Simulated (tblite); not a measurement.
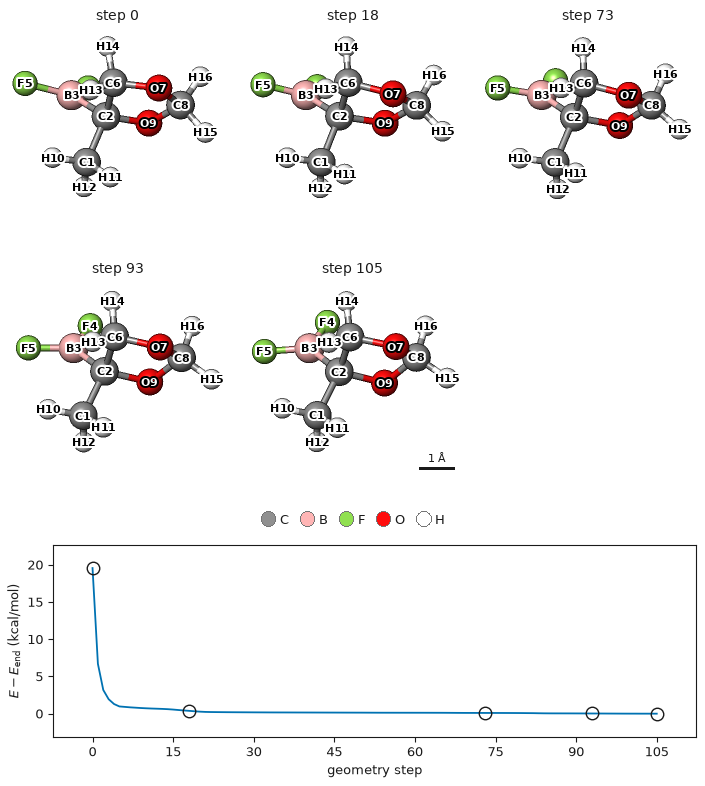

Frames of a relaxation of C₄H₇BF₂O₂, marked on the history of the run. Style: ball-and-stick. Shown at a tilt.

Method: GFN2-xTB geometry optimisation, gas phase (tblite 0.8.0). 

**What happens along the run?**

The energy falls by 19.6 kcal/mol in 105 geometry steps. The largest move after the best rigid fit is that of F4, 0.68 Å. By element the largest moves are F 0.68 Å, H 0.36 Å, O 0.23 Å, C 0.15 Å, B 0.09 Å. Near-neighbour distances that change, for instance: B3–F4 1.445 → 1.311 Å, B3–F5 1.441 → 1.315 Å, C2–O9 1.383 → 1.441 Å, C2–C6 1.522 → 1.562 Å. Bond angles that change, for instance: F4–B3–F5 120.6° → 114.4°, O7–C8–O9 112.0° → 107.2°, C1–C2–B3 109.1° → 113.3°. Among other motions, torsion angles change about C2–B3 by about 35°, C8–O9 by about 20°, O7–C8 by about 20°. Cost: 1 s on 1 thread of Arm Neoverse N1, on a shared host. From step 0 to 18: F4 moves most (0.19 Å), energy −19.2 kcal/mol. From step 18 to 73: F4 moves most (0.22 Å), energy −0.28 kcal/mol. From step 73 to 93: F4 moves most (0.31 Å), energy −0.07 kcal/mol. From step 93 to 105: F5 moves most (0.17 Å), energy −0.02 kcal/mol.
